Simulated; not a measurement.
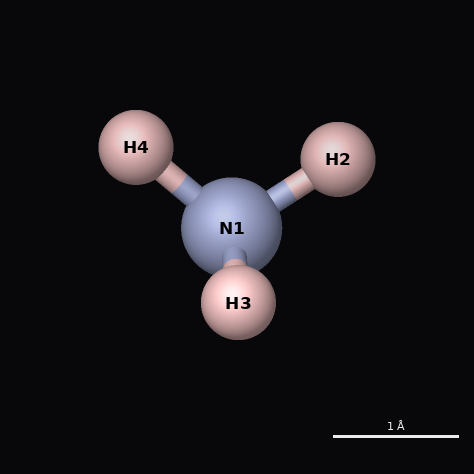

The geometry was computed by an optimisation with PBE0-D4/def2-TZVP.

### What is the geometry at N1?

N1 has 3 neighbours (H2 at 1.01, H3 at 1.01, H4 at 1.01 Å); the arrangement is trigonal pyramidal.

The PBE0-D4/def2-TZVP relaxation behind this (4 atoms in its input) took 0.66 s of wall time on 8 threads of Arm Neoverse V2. The host was shared with other jobs. The program was a development build.
